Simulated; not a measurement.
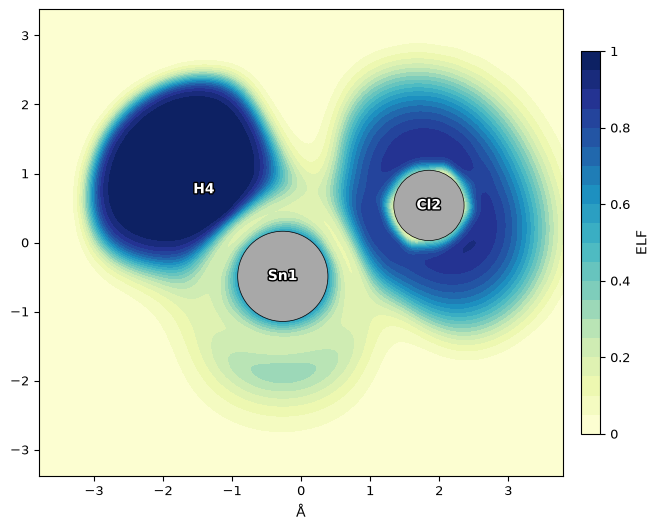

Figure. ClH₃Sn. Electron localisation function on the plane of atoms Cl2, Sn1 and H4. Grey discs cover the atomic cores.

Core potentials replace the inner electrons of Sn.

Computed with an electronic-structure code, RKS BHLYP-D4/def2-mTZVP.

```yaml
atoms:
  - { symbol: Sn, position_ang: [0.3238, 0.0000, 0.0670] }
  - { symbol: Cl, position_ang: [0.7286, 0.0000, 2.3847] }
  - { symbol: H, position_ang: [1.8548, 0.0000, -0.6602] }
  - { symbol: H, position_ang: [-0.5573, 1.4102, -0.2616] }
  - { symbol: H, position_ang: [-0.5573, -1.4102, -0.2616] }
```

Question: Interpret the plot.

Answer: The section cuts through Sn, Cl and H sites.
Sn–Cl (2.35 Å): the ELF peaks at about 0.85 in the valence shell of Cl, 0.8 Å from its nucleus, and drops to about 0.15 between the two atoms.
Sn–H (1.69 Å): the ELF climbs to about 1 towards the hydrogen.
The ELF also peaks beside Cl2, away from the bonds: lone-pair regions.

Timing: the BHLYP-D4/def2-mTZVP relaxation behind this (5 atoms in its input) took 12 s of wall time on one thread of Intel Xeon Platinum 8559C (Emerald Rapids), with a peak memory of 0.15 GiB. The host was shared, so the time is rough. The program was a development build.
